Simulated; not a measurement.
Molecular dynamics of C3H7FSi (part 1 of 5)

The run: molecular dynamics of C3H7FSi. Method and program: RKS BLYP-D4/STO-3G.

It belongs to a series of runs on one base structure; here: dynamics from the start. Figures and captions count atoms from 1; the log counts them from 0 in places.

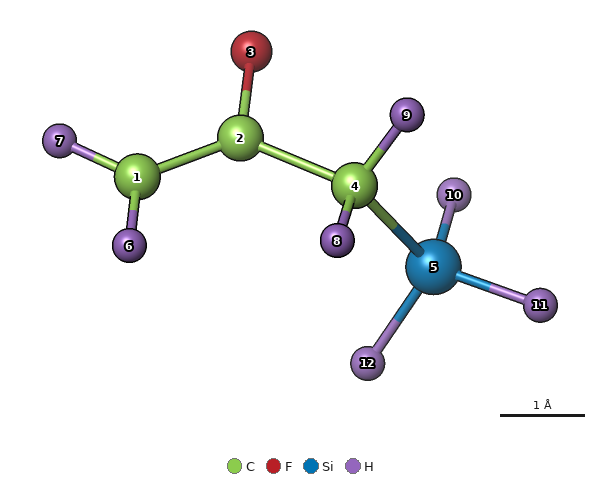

Fig. 1: The structure as given in the input (ball-and-stick view, seen at a tilt; atoms are numbered from 1 in the order of the input). Bond lengths as drawn: C–C 1.36 to 1.56 Å, C–F 1.39 Å, C–H 1.10 to 1.11 Å, C–Si 1.90 Å and H–Si 1.45 Å.

**Results in brief**

```csv
quantity,value
outcome,finished
mean temperature over the second half,197 K
trajectory,"150 steps, 75 fs"
ensemble,nve
temperature in the input,400.0 K
time step,0.5 fs
potential energy (last step),−13646.0196 eV
mean-field energy (last step),−13645.5033 eV
largest force (length of the vector) (last step),1.375 eV/Å
hardware,"1 thread of Arm Neoverse V1, 24 GiB of memory available, shared host"
wall time,4.2 min
peak memory,0.084 GiB
```

So short a trajectory is not equilibrated.

**Input file**
```yaml
crystal:
  periodic: [false, false, false]
  atoms:
    - { symbol: C, position_ang: [-0.003407, 1.853828, 1.028596] }
    - { symbol: C, position_ang: [0.424571, 0.567632, 0.875944] }
    - { symbol: F, position_ang: [1.73132, 0.206469, 1.169024] }
    - { symbol: C, position_ang: [-0.450944, -0.607136, 0.343323] }
    - { symbol: Si, position_ang: [0.058922, -1.168307, -1.402295] }
    - { symbol: H, position_ang: [-1.041384, 2.131365, 0.792716] }
    - { symbol: H, position_ang: [0.668732, 2.64629, 1.39196] }
    - { symbol: H, position_ang: [-1.508158, -0.277061, 0.343614] }
    - { symbol: H, position_ang: [-0.370569, -1.4626, 1.04732] }
    - { symbol: H, position_ang: [1.454021, -1.578281, -1.399475] }
    - { symbol: H, position_ang: [-0.768251, -2.292685, -1.812834] }
    - { symbol: H, position_ang: [-0.117954, -0.074714, -2.343793] }
basis:
  gaussian: { orbitals: STO-3G }
hamiltonian:
  xc: blyp
  dispersion: d4
md:
  timestep: 0.5
  n_steps: 150
  ensemble: nve
  temperature: 400.0
  initial_velocities: maxwell_boltzmann
  seed: 654005
scf:
  lower_state_search: "off"
```

Run as:
```bash
dft run input.yaml --threads 1 --pin off --max-ram 2048MiB --backend cpu --events-out ev --progress --plain --runs-dir out
```

**The program's output**
```
Engine: dft, aarch64-unknown-linux-gnu
Functional definition: BLYP
  parameter beta = 0.0042
  parameter a = 0.04918
  parameter b = 0.132
  parameter c = 0.2533
  parameter d = 0.349
  exchange = b88_x(beta = beta)
  correlation = lyp_c(a = a, b = b, c = c, d = d)
these checks for a lower state are left out or cut short: stability, starts, cluster_reference, orbital_swaps, neighbouring_geometries, increment
519 factors; integrals over basis functions are off by at most 1.4e-5 eV
mean field evaluation 1: about -13643.9079 eV, gradient 2.5e1 eV
mean field evaluation 2: about -13638.4921 eV, gradient 4.6e1 eV
mean field evaluation 4: about -13645.8455 eV, gradient 1.5e0 eV
mean field evaluation 8: about -13645.7062 eV, gradient 5.0e-2 eV
mean field -13645.70617827 eV, -501.4704526597 hartree, gradient 4.8e-6 eV, S^2 0.000000; 0 other end points of the search recorded, 0 dependent functions left out
the calculation of the forces begins
reference -13645.70644503 eV, -501.4704624627 hartree; 24, 24 occupied and 12, 12 virtual orbitals, 519 factors
md step     0: t =     0.00 fs  T =   400.0 K  F+E_penalty+E_count = -13646.22050923 eV  E_kin = 0.517040 eV  conserved = -13645.70346923 eV  (13 SCF iters)
these checks for a lower state are left out or cut short: stability, starts, cluster_reference, orbital_swaps, neighbouring_geometries, increment
519 factors; integrals over basis functions are off by at most 1.4e-5 eV
mean field evaluation 16: about -13645.8329 eV, gradient 7.1e-1 eV
mean field -13645.69090661 eV, -501.4698914364 hartree, gradient 1.5e-6 eV, S^2 0.000000; 0 other end points of the search recorded, 0 dependent functions left out
the calculation of the forces begins
reference -13645.69117345 eV, -501.4699012425 hartree; 24, 24 occupied and 12, 12 virtual orbitals, 519 factors
md step     1: t =     0.50 fs  T =   388.6 K  F+E_penalty+E_count = -13646.20548345 eV  E_kin = 0.502255 eV  conserved = -13645.70322885 eV  (21 SCF iters, 3 dispersion substeps)
[... from here on the SCF iterations and repeated set-up lines of each step are left out, up to the last step ...]
md step     2: t =     1.00 fs  T =   357.7 K  F+E_penalty+E_count = -13646.16486891 eV  E_kin = 0.462366 eV  conserved = -13645.70250301 eV  (21 SCF iters, 3 dispersion substeps)
md step     3: t =     1.50 fs  T =   316.0 K  F+E_penalty+E_count = -13646.11004720 eV  E_kin = 0.408509 eV  conserved = -13645.70153783 eV  (20 SCF iters, 3 dispersion substeps)
md step     4: t =     2.00 fs  T =   274.8 K  F+E_penalty+E_count = -13646.05595533 eV  E_kin = 0.355217 eV  conserved = -13645.70073839 eV  (20 SCF iters, 3 dispersion substeps)
md step     5: t =     2.50 fs  T =   243.3 K  F+E_penalty+E_count = -13646.01491027 eV  E_kin = 0.314456 eV  conserved = -13645.70045412 eV  (20 SCF iters, 3 dispersion substeps)
md step     6: t =     3.00 fs  T =   224.8 K  F+E_penalty+E_count = -13645.99136399 eV  E_kin = 0.290613 eV  conserved = -13645.70075067 eV  (20 SCF iters, 3 dispersion substeps)
md step     7: t =     3.50 fs  T =   216.2 K  F+E_penalty+E_count = -13645.98088964 eV  E_kin = 0.279512 eV  conserved = -13645.70137716 eV  (21 SCF iters, 3 dispersion substeps)
md step     8: t =     4.00 fs  T =   210.3 K  F+E_penalty+E_count = -13645.97385699 eV  E_kin = 0.271892 eV  conserved = -13645.70196449 eV  (21 SCF iters, 3 dispersion substeps)
md step     9: t =     4.50 fs  T =   200.2 K  F+E_penalty+E_count = -13645.96099634 eV  E_kin = 0.258744 eV  conserved = -13645.70225268 eV  (21 SCF iters, 3 dispersion substeps)
md step    10: t =     5.00 fs  T =   182.0 K  F+E_penalty+E_count = -13645.93749115 eV  E_kin = 0.235313 eV  conserved = -13645.70217809 eV  (21 SCF iters, 3 dispersion substeps)
md step    11: t =     5.50 fs  T =   156.5 K  F+E_penalty+E_count = -13645.90415392 eV  E_kin = 0.202326 eV  conserved = -13645.70182773 eV  (21 SCF iters, 3 dispersion substeps)
md step    12: t =     6.00 fs  T =   127.6 K  F+E_penalty+E_count = -13645.86623576 eV  E_kin = 0.164885 eV  conserved = -13645.70135034 eV  (21 SCF iters, 3 dispersion substeps)
md step    13: t =     6.50 fs  T =   100.8 K  F+E_penalty+E_count = -13645.83114219 eV  E_kin = 0.130247 eV  conserved = -13645.70089546 eV  (21 SCF iters, 3 dispersion substeps)
md step    14: t =     7.00 fs  T =    81.6 K  F+E_penalty+E_count = -13645.80605312 eV  E_kin = 0.105473 eV  conserved = -13645.70058013 eV  (14 SCF iters, 3 dispersion substeps)
md step    15: t =     7.50 fs  T =    73.9 K  F+E_penalty+E_count = -13645.79601109 eV  E_kin = 0.095536 eV  conserved = -13645.70047525 eV  (14 SCF iters, 3 dispersion substeps)
md step    16: t =     8.00 fs  T =    79.0 K  F+E_penalty+E_count = -13645.80274760 eV  E_kin = 0.102147 eV  conserved = -13645.70060026 eV  (14 SCF iters, 3 dispersion substeps)
md step    17: t =     8.50 fs  T =    95.5 K  F+E_penalty+E_count = -13645.82435735 eV  E_kin = 0.123434 eV  conserved = -13645.70092346 eV  (14 SCF iters, 3 dispersion substeps)
md step    18: t =     9.00 fs  T =   119.5 K  F+E_penalty+E_count = -13645.85580851 eV  E_kin = 0.154439 eV  conserved = -13645.70136992 eV  (21 SCF iters, 3 dispersion substeps)
md step    19: t =     9.50 fs  T =   145.7 K  F+E_penalty+E_count = -13645.89018807 eV  E_kin = 0.188362 eV  conserved = -13645.70182571 eV  (21 SCF iters, 3 dispersion substeps)
md step    20: t =    10.00 fs  T =   169.0 K  F+E_penalty+E_count = -13645.92056680 eV  E_kin = 0.218419 eV  conserved = -13645.70214782 eV  (21 SCF iters, 3 dispersion substeps)
md step    21: t =    10.50 fs  T =   185.7 K  F+E_penalty+E_count = -13645.94224948 eV  E_kin = 0.240047 eV  conserved = -13645.70220204 eV  (21 SCF iters, 3 dispersion substeps)
md step    22: t =    11.00 fs  T =   195.6 K  F+E_penalty+E_count = -13645.95477742 eV  E_kin = 0.252840 eV  conserved = -13645.70193710 eV  (21 SCF iters, 3 dispersion substeps)
md step    23: t =    11.50 fs  T =   202.0 K  F+E_penalty+E_count = -13645.96253710 eV  E_kin = 0.261070 eV  conserved = -13645.70146722 eV  (21 SCF iters, 3 dispersion substeps)
md step    24: t =    12.00 fs  T =   210.3 K  F+E_penalty+E_count = -13645.97284358 eV  E_kin = 0.271773 eV  conserved = -13645.70107082 eV  (21 SCF iters, 3 dispersion substeps)
md step    25: t =    12.50 fs  T =   224.8 K  F+E_penalty+E_count = -13645.99167387 eV  E_kin = 0.290635 eV  conserved = -13645.70103910 eV  (21 SCF iters, 3 dispersion substeps)
md step    26: t =    13.00 fs  T =   245.9 K  F+E_penalty+E_count = -13646.01935959 eV  E_kin = 0.317904 eV  conserved = -13645.70145566 eV  (21 SCF iters, 3 dispersion substeps)
md step    27: t =    13.50 fs  T =   268.7 K  F+E_penalty+E_count = -13646.04940315 eV  E_kin = 0.347289 eV  conserved = -13645.70211414 eV  (21 SCF iters, 3 dispersion substeps)
md step    28: t =    14.00 fs  T =   285.4 K  F+E_penalty+E_count = -13646.07156462 eV  E_kin = 0.368898 eV  conserved = -13645.70266616 eV  (21 SCF iters, 3 dispersion substeps)
md step    29: t =    14.50 fs  T =   289.5 K  F+E_penalty+E_count = -13646.07710497 eV  E_kin = 0.374254 eV  conserved = -13645.70285137 eV  (21 SCF iters, 3 dispersion substeps)
md step    30: t =    15.00 fs  T =   278.7 K  F+E_penalty+E_count = -13646.06282852 eV  E_kin = 0.360213 eV  conserved = -13645.70261584 eV  (21 SCF iters, 3 dispersion substeps)
md step    31: t =    15.50 fs  T =   255.3 K  F+E_penalty+E_count = -13646.03207243 eV  E_kin = 0.329993 eV  conserved = -13645.70207917 eV  (21 SCF iters, 3 dispersion substeps)
md step    32: t =    16.00 fs  T =   225.5 K  F+E_penalty+E_count = -13645.99297542 eV  E_kin = 0.291533 eV  conserved = -13645.70144235 eV  (21 SCF iters, 3 dispersion substeps)
md step    33: t =    16.50 fs  T =   196.9 K  F+E_penalty+E_count = -13645.95539683 eV  E_kin = 0.254495 eV  conserved = -13645.70090220 eV  (21 SCF iters, 3 dispersion substeps)
md step    34: t =    17.00 fs  T =   175.8 K  F+E_penalty+E_count = -13645.92780150 eV  E_kin = 0.227200 eV  conserved = -13645.70060153 eV  (14 SCF iters, 3 dispersion substeps)
md step    35: t =    17.50 fs  T =   165.8 K  F+E_penalty+E_count = -13645.91495405 eV  E_kin = 0.214349 eV  conserved = -13645.70060493 eV  (13 SCF iters, 3 dispersion substeps)
md step    36: t =    18.00 fs  T =   167.1 K  F+E_penalty+E_count = -13645.91685155 eV  E_kin = 0.215957 eV  conserved = -13645.70089435 eV  (14 SCF iters, 3 dispersion substeps)
md step    37: t =    18.50 fs  T =   176.1 K  F+E_penalty+E_count = -13645.92898571 eV  E_kin = 0.227603 eV  conserved = -13645.70138300 eV  (21 SCF iters, 3 dispersion substeps)
md step    38: t =    19.00 fs  T =   187.1 K  F+E_penalty+E_count = -13645.94373800 eV  E_kin = 0.241803 eV  conserved = -13645.70193532 eV  (21 SCF iters, 3 dispersion substeps)
md step    39: t =    19.50 fs  T =   193.5 K  F+E_penalty+E_count = -13645.95256019 eV  E_kin = 0.250167 eV  conserved = -13645.70239278 eV  (21 SCF iters, 3 dispersion substeps)
md step    40: t =    20.00 fs  T =   190.3 K  F+E_penalty+E_count = -13645.94853861 eV  E_kin = 0.245943 eV  conserved = -13645.70259600 eV  (21 SCF iters, 3 dispersion substeps)
md step    41: t =    20.50 fs  T =   175.2 K  F+E_penalty+E_count = -13645.92891507 eV  E_kin = 0.226492 eV  conserved = -13645.70242317 eV  (20 SCF iters, 3 dispersion substeps)
md step    42: t =    21.00 fs  T =   150.9 K  F+E_penalty+E_count = -13645.89691283 eV  E_kin = 0.195060 eV  conserved = -13645.70185320 eV  (20 SCF iters, 3 dispersion substeps)
md step    43: t =    21.50 fs  T =   124.4 K  F+E_penalty+E_count = -13645.86188522 eV  E_kin = 0.160850 eV  conserved = -13645.70103536 eV  (20 SCF iters, 3 dispersion substeps)
md step    44: t =    22.00 fs  T =   105.6 K  F+E_penalty+E_count = -13645.83681043 eV  E_kin = 0.136514 eV  conserved = -13645.70029670 eV  (21 SCF iters, 3 dispersion substeps)
md step    45: t =    22.50 fs  T =   103.0 K  F+E_penalty+E_count = -13645.83317936 eV  E_kin = 0.133167 eV  conserved = -13645.70001242 eV  (21 SCF iters, 3 dispersion substeps)
md step    46: t =    23.00 fs  T =   119.9 K  F+E_penalty+E_count = -13645.85533160 eV  E_kin = 0.154960 eV  conserved = -13645.70037139 eV  (21 SCF iters, 3 dispersion substeps)
md step    47: t =    23.50 fs  T =   152.0 K  F+E_penalty+E_count = -13645.89768165 eV  E_kin = 0.196458 eV  conserved = -13645.70122347 eV  (21 SCF iters, 3 dispersion substeps)
md step    48: t =    24.00 fs  T =   189.4 K  F+E_penalty+E_count = -13645.94700025 eV  E_kin = 0.244833 eV  conserved = -13645.70216727 eV  (20 SCF iters, 3 dispersion substeps)
md step    49: t =    24.50 fs  T =   221.0 K  F+E_penalty+E_count = -13645.98846701 eV  E_kin = 0.285663 eV  conserved = -13645.70280358 eV  (20 SCF iters, 3 dispersion substeps)
md step    50: t =    25.00 fs  T =   239.0 K  F+E_penalty+E_count = -13646.01180304 eV  E_kin = 0.308867 eV  conserved = -13645.70293617 eV  (21 SCF iters, 3 dispersion substeps)
md step    51: t =    25.50 fs  T =   241.2 K  F+E_penalty+E_count = -13646.01444017 eV  E_kin = 0.311833 eV  conserved = -13645.70260690 eV  (21 SCF iters, 3 dispersion substeps)
md step    52: t =    26.00 fs  T =   231.4 K  F+E_penalty+E_count = -13646.00105596 eV  E_kin = 0.299045 eV  conserved = -13645.70201120 eV  (21 SCF iters, 3 dispersion substeps)
md step    53: t =    26.50 fs  T =   216.0 K  F+E_penalty+E_count = -13645.98064113 eV  E_kin = 0.279253 eV  conserved = -13645.70138860 eV  (20 SCF iters, 3 dispersion substeps)
md step    54: t =    27.00 fs  T =   202.6 K  F+E_penalty+E_count = -13645.96278841 eV  E_kin = 0.261854 eV  conserved = -13645.70093407 eV  (20 SCF iters, 3 dispersion substeps)
md step    55: t =    27.50 fs  T =   196.4 K  F+E_penalty+E_count = -13645.95459306 eV  E_kin = 0.253840 eV  conserved = -13645.70075267 eV  (20 SCF iters, 3 dispersion substeps)
md step    56: t =    28.00 fs  T =   199.7 K  F+E_penalty+E_count = -13645.95892799 eV  E_kin = 0.258074 eV  conserved = -13645.70085424 eV  (20 SCF iters, 3 dispersion substeps)
md step    57: t =    28.50 fs  T =   211.2 K  F+E_penalty+E_count = -13645.97421937 eV  E_kin = 0.273041 eV  conserved = -13645.70117846 eV  (20 SCF iters, 3 dispersion substeps)
md step    58: t =    29.00 fs  T =   227.3 K  F+E_penalty+E_count = -13645.99537938 eV  E_kin = 0.293756 eV  conserved = -13645.70162362 eV  (21 SCF iters, 3 dispersion substeps)
md step    59: t =    29.50 fs  T =   242.4 K  F+E_penalty+E_count = -13646.01542979 eV  E_kin = 0.313358 eV  conserved = -13645.70207214 eV  (21 SCF iters, 3 dispersion substeps)
md step    60: t =    30.00 fs  T =   251.5 K  F+E_penalty+E_count = -13646.02744504 eV  E_kin = 0.325049 eV  conserved = -13645.70239603 eV  (21 SCF iters, 3 dispersion substeps)
md step    61: t =    30.50 fs  T =   250.8 K  F+E_penalty+E_count = -13646.02660893 eV  E_kin = 0.324133 eV  conserved = -13645.70247617 eV  (21 SCF iters, 3 dispersion substeps)
md step    62: t =    31.00 fs  T =   239.7 K  F+E_penalty+E_count = -13646.01205642 eV  E_kin = 0.309814 eV  conserved = -13645.70224283 eV  (21 SCF iters, 3 dispersion substeps)
md step    63: t =    31.50 fs  T =   221.3 K  F+E_penalty+E_count = -13645.98784838 eV  E_kin = 0.286111 eV  conserved = -13645.70173741 eV  (21 SCF iters, 3 dispersion substeps)
md step    64: t =    32.00 fs  T =   201.9 K  F+E_penalty+E_count = -13645.96216810 eV  E_kin = 0.261017 eV  conserved = -13645.70115136 eV  (21 SCF iters, 3 dispersion substeps)
md step    65: t =    32.50 fs  T =   188.4 K  F+E_penalty+E_count = -13645.94425645 eV  E_kin = 0.243484 eV  conserved = -13645.70077201 eV  (21 SCF iters, 3 dispersion substeps)
md step    66: t =    33.00 fs  T =   185.1 K  F+E_penalty+E_count = -13645.94003566 eV  E_kin = 0.239223 eV  conserved = -13645.70081261 eV  (21 SCF iters, 3 dispersion substeps)
md step    67: t =    33.50 fs  T =   191.6 K  F+E_penalty+E_count = -13645.94895212 eV  E_kin = 0.247705 eV  conserved = -13645.70124664 eV  (21 SCF iters, 3 dispersion substeps)
md step    68: t =    34.00 fs  T =   203.1 K  F+E_penalty+E_count = -13645.96439845 eV  E_kin = 0.262585 eV  conserved = -13645.70181352 eV  (21 SCF iters, 3 dispersion substeps)
md step    69: t =    34.50 fs  T =   213.1 K  F+E_penalty+E_count = -13645.97760324 eV  E_kin = 0.275399 eV  conserved = -13645.70220421 eV  (21 SCF iters, 3 dispersion substeps)
md step    70: t =    35.00 fs  T =   216.7 K  F+E_penalty+E_count = -13645.98231429 eV  E_kin = 0.280061 eV  conserved = -13645.70225350 eV  (21 SCF iters, 3 dispersion substeps)
md step    71: t =    35.50 fs  T =   213.1 K  F+E_penalty+E_count = -13645.97741822 eV  E_kin = 0.275420 eV  conserved = -13645.70199789 eV  (21 SCF iters, 3 dispersion substeps)
md step    72: t =    36.00 fs  T =   205.0 K  F+E_penalty+E_count = -13645.96653186 eV  E_kin = 0.264926 eV  conserved = -13645.70160542 eV  (21 SCF iters, 3 dispersion substeps)
md step    73: t =    36.50 fs  T =   196.7 K  F+E_penalty+E_count = -13645.95551477 eV  E_kin = 0.254250 eV  conserved = -13645.70126474 eV  (21 SCF iters, 3 dispersion substeps)
md step    74: t =    37.00 fs  T =   192.2 K  F+E_penalty+E_count = -13645.94956499 eV  E_kin = 0.248464 eV  conserved = -13645.70110055 eV  (21 SCF iters, 3 dispersion substeps)
md step    75: t =    37.50 fs  T =   193.5 K  F+E_penalty+E_count = -13645.95123211 eV  E_kin = 0.250092 eV  conserved = -13645.70114051 eV  (21 SCF iters, 3 dispersion substeps)
md step    76: t =    38.00 fs  T =   200.0 K  F+E_penalty+E_count = -13645.95989726 eV  E_kin = 0.258562 eV  conserved = -13645.70133481 eV  (21 SCF iters, 3 dispersion substeps)
md step    77: t =    38.50 fs  T =   209.6 K  F+E_penalty+E_count = -13645.97247956 eV  E_kin = 0.270879 eV  conserved = -13645.70160067 eV  (21 SCF iters, 3 dispersion substeps)
md step    78: t =    39.00 fs  T =   218.8 K  F+E_penalty+E_count = -13645.98471175 eV  E_kin = 0.282850 eV  conserved = -13645.70186162 eV  (21 SCF iters, 3 dispersion substeps)
md step    79: t =    39.50 fs  T =   224.6 K  F+E_penalty+E_count = -13645.99239053 eV  E_kin = 0.290332 eV  conserved = -13645.70205879 eV  (21 SCF iters, 3 dispersion substeps)
md step    80: t =    40.00 fs  T =   224.5 K  F+E_penalty+E_count = -13645.99238334 eV  E_kin = 0.290240 eV  conserved = -13645.70214349 eV  (19 SCF iters, 3 dispersion substeps)
md step    81: t =    40.50 fs  T =   217.7 K  F+E_penalty+E_count = -13645.98346584 eV  E_kin = 0.281398 eV  conserved = -13645.70206789 eV  (19 SCF iters, 3 dispersion substeps)
md step    82: t =    41.00 fs  T =   205.2 K  F+E_penalty+E_count = -13645.96706291 eV  E_kin = 0.265263 eV  conserved = -13645.70180036 eV  (20 SCF iters, 3 dispersion substeps)
md step    83: t =    41.50 fs  T =   190.5 K  F+E_penalty+E_count = -13645.94764143 eV  E_kin = 0.246272 eV  conserved = -13645.70136947 eV  (20 SCF iters, 3 dispersion substeps)
md step    84: t =    42.00 fs  T =   178.9 K  F+E_penalty+E_count = -13645.93212903 eV  E_kin = 0.231224 eV  conserved = -13645.70090460 eV  (20 SCF iters, 3 dispersion substeps)
md step    85: t =    42.50 fs  T =   175.7 K  F+E_penalty+E_count = -13645.92779509 eV  E_kin = 0.227170 eV  conserved = -13645.70062495 eV  (20 SCF iters, 3 dispersion substeps)
md step    86: t =    43.00 fs  T =   184.2 K  F+E_penalty+E_count = -13645.93888821 eV  E_kin = 0.238159 eV  conserved = -13645.70072914 eV  (20 SCF iters, 3 dispersion substeps)
md step    87: t =    43.50 fs  T =   203.1 K  F+E_penalty+E_count = -13645.96371660 eV  E_kin = 0.262477 eV  conserved = -13645.70123918 eV  (20 SCF iters, 3 dispersion substeps)
md step    88: t =    44.00 fs  T =   226.3 K  F+E_penalty+E_count = -13645.99439826 eV  E_kin = 0.292452 eV  conserved = -13645.70194612 eV  (19 SCF iters, 3 dispersion substeps)
```
